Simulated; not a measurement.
**Single-point calculation of InSe**

InSe (slab, 8 atoms in the cell), computed with DFT PBE+D3(BJ), scalar-relativistic, plane waves, PAW, PAW set soft_1, no spin polarisation.

Figures and captions count atoms from 1; the log counts them from 0 in places.

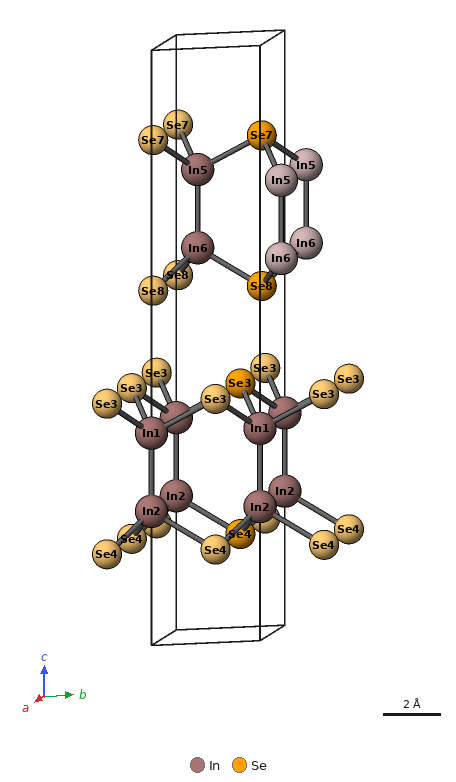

**Figure 1.** The structure as given in the input (ball-and-stick view of the cell of the calculation, with the vacuum cut short, seen slightly off an axis; neighbours outside the cell are drawn fainter; atoms are numbered from 1 in the order of the input). Near neighbours in the crystal (not all of them lie inside the picture): In has 1 In at 2.80 Å and 3 Se at 2.66 Å; Se has 3 In at 2.66 Å.

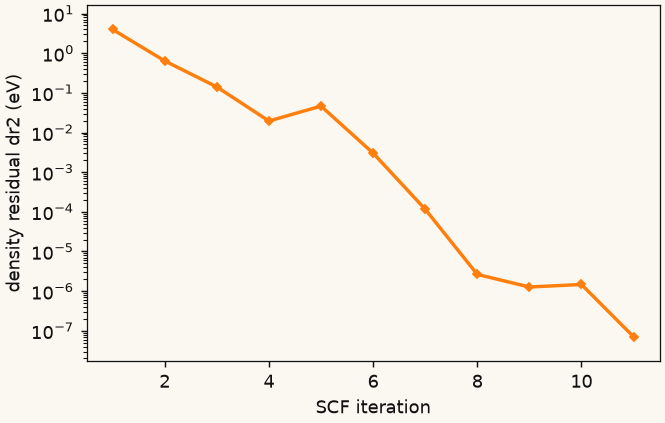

**Figure 2.** Convergence of the self-consistent field: density residual dr2 against the SCF iteration. The residual comes down, with one marked jump up, by a factor of about 2.5, at step 5.

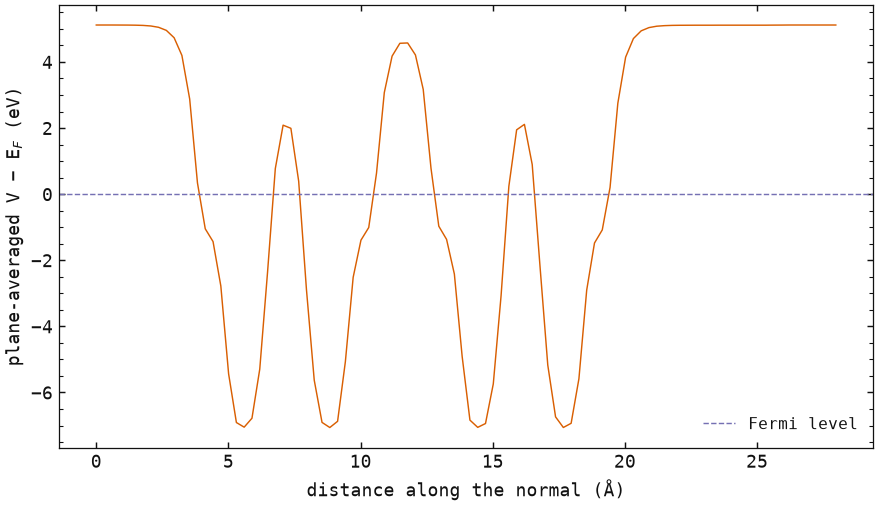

**Figure 3.** Plane average of the electrostatic potential energy of an electron across the cell, from the Fermi level. The vacuum level lies 5.11 eV above the Fermi level.

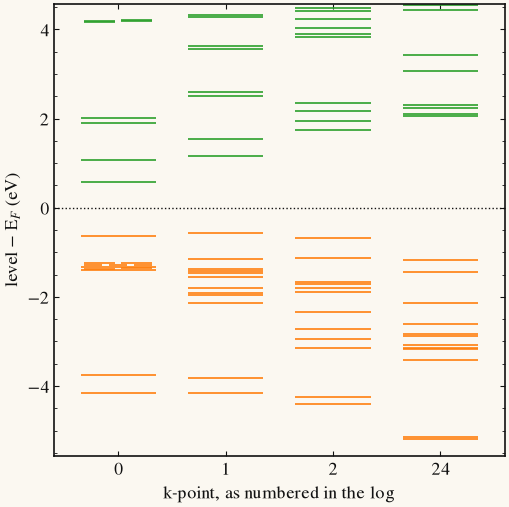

**Figure 4.** Kohn–Sham levels near the Fermi level (dotted) at the few k-points that the log prints; levels within 0.02 eV of each other stand side by side. Among these points the highest filled and lowest empty levels are 1.15 eV apart, which is the gap on the mesh.

These pictures come from the run below.

## Input file
```yaml
crystal:
  lattice:
    - [4.0270578077, 0.0, 0.0]
    - [-2.0135289038, 3.487534364, 0.0]
    - [0.0, 0.0, 28.272097431]
  atoms:
    - { symbol: In, position: [0.0, 0.0, 0.3038549329] }
    - { symbol: In, position: [0.0, 0.0, 0.2049877078] }
    - { symbol: Se, position: [0.3333333333, 0.6666666667, 0.3496751077] }
    - { symbol: Se, position: [0.3333333333, 0.6666666667, 0.159167533] }
    - { symbol: In, position: [0.1111111111, 0.2222222222, 0.6185131834] }
    - { symbol: In, position: [0.1111111111, 0.2222222222, 0.5196459583] }
    - { symbol: Se, position: [0.4444444444, 0.8888888889, 0.6643333582] }
    - { symbol: Se, position: [0.4444444444, 0.8888888889, 0.4738257835] }
basis:
  ecutwfc: 420
kpoints:
  mp_grid: { grid: [9, 9, 1] }
hamiltonian:
  xc: pbe
  pseudopotentials: { kind: paw, paw: { folder: soft_1 } }
  dispersion: d3bj
scf:
  occupations: { method: gaussian, width: 0.05 }
output:
  forces: true
  eigenvalues: true
efield:
  axis: 3
  dipole_correction: true
  ramp_width: 0.04
```

Command:
```bash
dft run input.yaml --threads 1 --pin off --max-ram 3072MiB --backend cpu --events-out ev --progress --plain --runs-dir out
```

## The program's output
```
Engine: dft, aarch64-unknown-linux-gnu
Pseudopotentials: kind: paw
Pseudopotential: In, paw, valence charge 13, recommended cutoff 420 eV (normal), [file]
Pseudopotential: Se, paw, valence charge 16, recommended cutoff 420 eV (normal), [file]
Functional definition: PBE
  parameter kappa = 0.804
  parameter beta = 0.06672455060314922
  exchange = pbe_x(kappa = kappa, mu = beta*pi^2/3)
  correlation = pbe_c(beta = beta)
Crystal: 8 atoms, lattice volume = 397.068 Å³
Basis set: ecut = 420 eV, 7811 PW (Γ), exchange–correlation on 54×54×384 points (8 copies of the dense FFT grid, shifted against one another)
Bands: 70, of which v1, the nominal top of the filled ones, is band 58 counted from 1 (57 counted from 0)
Symmetry: 2 space group operations
Space group: Cm (ITA 8), of the structure as read, at distance tolerance 7.4e-5 Å
k-points: 25 of 81 (time reversal used)
Non-local potential: In, projectors of the file, l = 0: 2, l = 1: 2, l = 2: 2, l = 3: 1
Non-local potential: Se, projectors of the file, l = 0: 2, l = 1: 2, l = 2: 3, l = 3: 1
PAW form: soft (Blöchl's): semilocal exchange-correlation on the pseudo side does not see the compensation charge
PAW one-centre angular grid: In, 590 points (default); XC on 64 Gauss nodes
PAW one-centre angular grid: Se, 590 points (default); XC on 64 Gauss nodes
Initial density: superposition of atomic densities (neutral atoms: chi_scale 0, normalization atom)
Initial wavefunctions: pseudopotential atomic-orbital guess
Functional: x = pbe(κ = 0.804, μ = 0.2195149727645171), c = pbe(β = 0.06672455060314922)
SCF iter   1: F=—  HF=-44275.035412 eV  |F-HF|=—  |Δ(HF+E_count)|=         —  Δρ=2.25e-2  dr2=3.96e0  ethr=3.10e-3  p=0.000 e·Å  D=1.94e-6 V/Å  ΔV_dip=-0.00 eV  dr2_dipole=1.92e-10  V_vac-E_F(+/−)=5.65/5.65 eV  ⟨swp⟩=6.9  Hψ=7289  notcnv=0  defer=14
efield: sawtooth ramp at fractional position 0.8918 (placed from the atoms, in the widest stretch of the axis that holds none; the zero of the levels goes with the place), width 0.0400; the density the first Hamiltonian is built on has a dipole p = 0.000 e·Å; the dipole correction subtracts the counter field D = 1.94e-6 V/Å, which shifts the + side's vacuum level by -0.00 eV against the − side's; the planar-averaged density in the ramp window peaks in size at 1.4e-5 e/Å³
preconditioner: auto → Resta (q_TF=auto, 2.222 Å⁻¹)  ε∞=2.4  [insulator: Δε(μ)=1.279 eV  Ē_g=13.573 eV  σ=0.050 eV  W_gap=1.00  n_scr=86 (ndim 8)  ℏωp=16.2 eV  f_vac=0.402  D(μ)=0.00/eV (n_scr^D=0)  ε∞_Penn≈2.4  vacuum switching on, ρ_ref=1.3e-2 e/Å³]
SCF iter   2: F=—  HF=-44274.178656 eV  |F-HF|=—  |Δ(HF+E_count)|=   8.57e-1  Δρ=1.11e-2  dr2=6.38e-1  ethr=3.10e-3  p=-0.000 e·Å  D=-4.86e-6 V/Å  ΔV_dip=0.00 eV  dr2_dipole=3.35e-10  V_vac-E_F(+/−)=5.67/5.67 eV  ⟨swp⟩=3.1  Hψ=2542  notcnv=0  defer=182
SCF iter   3: F=—  HF=-44274.118794 eV  |F-HF|=—  |Δ(HF+E_count)|=   5.99e-2  Δρ=5.92e-3  dr2=1.41e-1  ethr=5.50e-4  p=0.000 e·Å  D=7.49e-6 V/Å  ΔV_dip=-0.00 eV  dr2_dipole=1.18e-9  V_vac-E_F(+/−)=5.24/5.24 eV  ⟨swp⟩=3.3  Hψ=2587  notcnv=0  defer=182
SCF iter   4: F=—  HF=-44274.118619 eV  |F-HF|=—  |Δ(HF+E_count)|=   1.75e-4  Δρ=1.29e-3  dr2=1.95e-2  ethr=1.21e-4  p=-0.000 e·Å  D=-2.40e-6 V/Å  ΔV_dip=0.00 eV  dr2_dipole=1.33e-8  V_vac-E_F(+/−)=5.20/5.20 eV  ⟨swp⟩=2.0  Hψ=2072  notcnv=0  defer=182
SCF iter   5: F=—  HF=-44274.123573 eV  |F-HF|=—  |Δ(HF+E_count)|=   4.95e-3  Δρ=9.32e-4  dr2=4.63e-2  ethr=1.68e-5  p=0.000 e·Å  D=2.95e-5 V/Å  ΔV_dip=-0.00 eV  dr2_dipole=5.82e-8  V_vac-E_F(+/−)=5.03/5.03 eV  ⟨swp⟩=2.2  Hψ=2127  notcnv=0  defer=182  recentre
SCF iter   6: F=—  HF=-44274.119263 eV  |F-HF|=—  |Δ(HF+E_count)|=   4.31e-3  Δρ=5.02e-4  dr2=3.02e-3  ethr=1.68e-5  p=0.000 e·Å  D=2.04e-6 V/Å  ΔV_dip=-0.00 eV  dr2_dipole=6.25e-9  V_vac-E_F(+/−)=5.15/5.15 eV  ⟨swp⟩=1.5  Hψ=1972  notcnv=0  defer=182
SCF iter   7: F=—  HF=-44274.119636 eV  |F-HF|=—  |Δ(HF+E_count)|=   3.73e-4  Δρ=1.15e-4  dr2=1.16e-4  ethr=2.60e-6  p=0.000 e·Å  D=1.75e-5 V/Å  ΔV_dip=-0.00 eV  dr2_dipole=8.93e-9  V_vac-E_F(+/−)=5.12/5.12 eV  ⟨swp⟩=1.8  Hψ=1833  notcnv=0  defer=182
SCF iter   8: F=—  HF=-44274.119704 eV  |F-HF|=—  |Δ(HF+E_count)|=   6.80e-5  Δρ=2.43e-5  dr2=2.64e-6  ethr=1.00e-7  p=-0.000 e·Å  D=-2.90e-5 V/Å  ΔV_dip=0.00 eV  dr2_dipole=2.06e-7  V_vac-E_F(+/−)=5.12/5.12 eV  ⟨swp⟩=2.3  Hψ=2310  notcnv=0  defer=182
SCF iter   9: F=—  HF=-44274.119776 eV  |F-HF|=—  |Δ(HF+E_count)|=   7.21e-5  Δρ=9.45e-6  dr2=1.27e-6  ethr=2.27e-9  p=0.000 e·Å  D=9.65e-5 V/Å  ΔV_dip=-0.00 eV  dr2_dipole=1.03e-6  V_vac-E_F(+/−)=5.11/5.12 eV  ⟨swp⟩=2.0  Hψ=2888  notcnv=0  defer=182
SCF iter  10: F=—  HF=-44274.119777 eV  |F-HF|=—  |Δ(HF+E_count)|=   2.54e-7  Δρ=7.37e-6  dr2=1.47e-6  ethr=1.10e-9  p=-0.000 e·Å  D=-9.09e-5 V/Å  ΔV_dip=0.00 eV  dr2_dipole=1.37e-6  V_vac-E_F(+/−)=5.12/5.11 eV  ⟨swp⟩=2.0  Hψ=1848  notcnv=0  defer=182
SCF iter  11: F=-44274.119776 eV  HF=-44274.119777 eV  |F-HF|=6.66e-8  |Δ(HF+E_count)|=   1.84e-7  Δρ=2.81e-6  dr2=7.07e-8  ethr=8.62e-11  p=-0.000 e·Å  D=-8.92e-6 V/Å  ΔV_dip=0.00 eV  dr2_dipole=4.85e-8  V_vac-E_F(+/−)=5.12/5.12 eV  ⟨swp⟩=12.4  Hψ=8515  notcnv=0
SCF 1 converged in 11 iterations: F = -44274.119776 eV  dr2 = 7.07e-8
  greatest PAW one-centre occupation: 1.000 electrons in one spin orbital (limit 2), on the Se atom at site 2 (counted from 0), in its partial waves of l = 2
SCF converged after 11 iterations
Free energy (F): -44274.119776 eV
Harris-Foulkes:  -44274.119777 eV  (|F-HF|=6.66e-8)
Internal energy: -44274.119776 eV  (E = F + TS)
E sigma→0 (E₀):  -44274.119776 eV
Fermi energy:    2.173964 eV
Dipole field:    D = 0.000201 V/Å  (p = 0.000442 e·Å, saw-weighted, corrected)
Work function:   Φ+ = 5.1126 eV   Φ− = 5.1183 eV
Levels:          The Fermi level and band energies are counted from a zero that moves with the ramp; work functions are not
--- Per-component energies (eV) ---
  E_band       = -2425.859540
  E_kinetic    = 1314.610175
  E_local      = -79056.665541  (includes V_loc(G=0)·N_el)
  E_nonlocal   = -108.726163
  E_hartree    = 39002.349942
  E_xc         = -910.525013
  E_vxc        = -716.682208  (∫ρ·V_xc dr)
  E_paw        = -25358.628237  (= ΣΔE_a)
  E_vpaw       = -1863.094621  (= ΣTr[D̂ρ^β])
  E_aug_tail   = -0.000880  (compensation charges beyond the density's cutoff)
  E_efield     = 0.000000  (sawtooth field / dipole correction)
  E_vefield    = 0.000000  (∫n·V_field dr)
  E_ewald      = 20845.458089
  E_disp       = -1.992148  (pairwise vdW)
  E_smearing   = -0.000000  (= −TS)
  E_closure    = -0.000000  (closes the sum)
  Σ components = -44274.119776   (vs F -44274.119776, Δ=0.00e0)
--- Forces (eV/Å), atoms counted from 1 ---
  atom   1  In     0.00000000     0.00625497    -0.00144516
  atom   2  In    -0.00000000    -0.00378931    -0.00225465
  atom   3  Se    -0.00000000    -0.04813152    -0.03069591
  atom   4  Se    -0.00000000    -0.00123868     0.00535390
  atom   5  In     0.00000000     0.00283032     0.00231216
  atom   6  In    -0.00000000    -0.00146851     0.00185189
  atom   7  Se     0.00000000     0.00079547    -0.00554168
  atom   8  Se     0.00000000     0.04474790     0.03035744
  max |Σ_I F_I| component: 6.20e-5 eV/Å
--- Band table (eV; the first three rows and the last of 25) ---
  k-point 0: bands = ["-45.3761", "-45.3760", "-45.3758", "-45.3757", "-45.3521", "-45.3518", "-45.3517", "-45.3517", "-45.3429", "-45.3428", "-45.3427", "-45.3425", "-45.3425", "-45.3424", "-45.3142", "-45.3141", "-45.3139", "-45.3138", "-45.3034", "-45.3032", "-12.7215", "-12.7213", "-12.5374", "-12.5373", "-12.5366", "-12.5365", "-12.4561", "-12.4560", "-12.4560", "-12.4560", "-12.4428", "-12.4428", "-12.4428", "-12.4427", "-12.2703", "-12.2703", "-12.2699", "-12.2698", "-12.2407", "-12.2384", "-11.2922", "-11.1940", "-11.1139", "-11.0589", "-4.1349", "-3.9976", "-1.9742", "-1.5776", "0.7702", "0.7940", "0.8139", "0.8540", "0.8848", "0.8968", "0.8997", "0.9291", "0.9388", "1.5502", "2.7436", "3.2425", "4.0822", "4.1870", "6.3447", "6.3527", "6.3683", "6.3775", "6.8262", "7.0093", "7.4611", "7.6153"]
  k-point 1: bands = ["-45.3761", "-45.3760", "-45.3758", "-45.3756", "-45.3521", "-45.3518", "-45.3517", "-45.3517", "-45.3428", "-45.3428", "-45.3427", "-45.3425", "-45.3425", "-45.3424", "-45.3142", "-45.3141", "-45.3139", "-45.3138", "-45.3034", "-45.3032", "-12.7210", "-12.7206", "-12.5781", "-12.5760", "-12.5357", "-12.5348", "-12.4984", "-12.4968", "-12.4494", "-12.4494", "-12.4487", "-12.4486", "-12.4357", "-12.4356", "-12.2983", "-12.2972", "-12.2713", "-12.2709", "-12.2009", "-12.2004", "-11.1690", "-11.0724", "-10.9970", "-10.9437", "-4.0672", "-3.9393", "-1.9843", "-1.6550", "0.0302", "0.2091", "0.2505", "0.3769", "0.6234", "0.7072", "0.7619", "0.7999", "1.0352", "1.5980", "3.3458", "3.7085", "4.6718", "4.7689", "5.7286", "5.7999", "6.4541", "6.4921", "6.8756", "7.0112", "7.1433", "7.3230"]
  k-point 2: bands = ["-45.3760", "-45.3760", "-45.3758", "-45.3756", "-45.3522", "-45.3518", "-45.3517", "-45.3517", "-45.3428", "-45.3428", "-45.3426", "-45.3425", "-45.3424", "-45.3423", "-45.3142", "-45.3141", "-45.3139", "-45.3139", "-45.3034", "-45.3031", "-12.7343", "-12.7320", "-12.6474", "-12.6444", "-12.5918", "-12.5883", "-12.5337", "-12.5328", "-12.4579", "-12.4578", "-12.4294", "-12.4293", "-12.4160", "-12.4158", "-12.3175", "-12.3167", "-12.2738", "-12.2734", "-12.1587", "-12.1585", "-10.8594", "-10.7644", "-10.6999", "-10.6503", "-3.9377", "-3.8425", "-2.2264", "-2.0780", "-0.9751", "-0.7613", "-0.5366", "-0.1560", "0.2903", "0.3732", "0.4552", "0.5022", "1.0471", "1.5013", "3.9158", "4.1304", "4.3544", "4.5258", "6.0013", "6.0777", "6.2092", "6.4160", "6.5909", "6.6492", "7.3612", "7.5040"]
  k-point 24: bands = ["-45.3761", "-45.3758", "-45.3756", "-45.3756", "-45.3521", "-45.3519", "-45.3517", "-45.3517", "-45.3427", "-45.3427", "-45.3426", "-45.3425", "-45.3423", "-45.3423", "-45.3142", "-45.3141", "-45.3139", "-45.3138", "-45.3033", "-45.3031", "-12.8048", "-12.7985", "-12.6995", "-12.6945", "-12.6667", "-12.6664", "-12.5452", "-12.5447", "-12.4575", "-12.4574", "-12.4093", "-12.4092", "-12.3949", "-12.3948", "-12.3216", "-12.3210", "-12.2842", "-12.2839", "-12.1174", "-12.1172", "-10.3193", "-10.2175", "-10.1763", "-10.1309", "-3.9897", "-3.9508", "-3.0248", "-2.9719", "-1.2523", "-1.0011", "-0.9692", "-0.9158", "-0.7077", "-0.6632", "-0.4362", "0.0353", "0.7306", "1.0096", "4.2351", "4.2846", "4.4010", "4.4741", "5.2412", "5.5909", "6.6060", "6.7137", "6.8799", "6.9538", "7.2002", "7.6969"]
```

## Key numbers

- outcome: converged
- electrons treated: 116
- free energy: −44274.1198 eV
- work function, top face: 5.11 eV
- work function, bottom face: 5.12 eV
- Fermi energy: 2.174 eV
- gap on the k-point mesh: 1.14 eV
- work function (upper face): 5.11 eV
- largest force (length of the vector): 0.057 eV/Å
- hardware: 1 thread of Arm Neoverse V1, 24 GiB of memory available, shared host
- wall time: 1.7 min
- peak memory: 0.8 GiB
